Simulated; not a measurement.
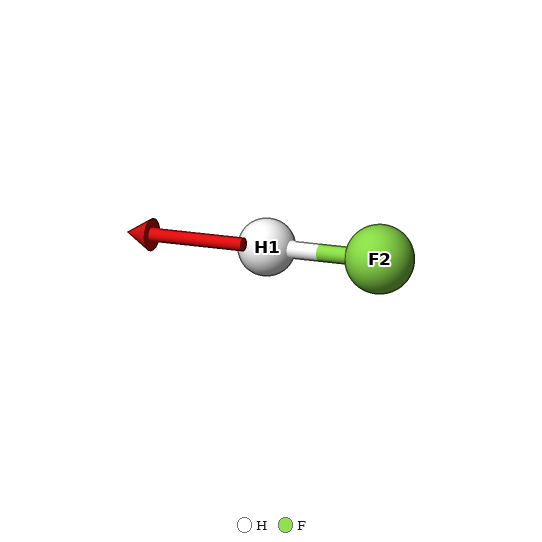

The arrows show one normal mode. Harmonic vibrations computed with RKS PBE0-D4/def2-TZVP at a stationary point of the same level.

> Describe the motion.

Mostly F–H stretching.

> At what wavenumber does it lie?

4153 cm⁻¹; it is mode 1 of 1 counted from the lowest.

Run time: the PBE0-D4/def2-TZVP vibrational analysis behind this (2 atoms in its input) took 0.8 s of wall time on 4 threads of Arm Neoverse V1. The host was shared, and the program was a development build.
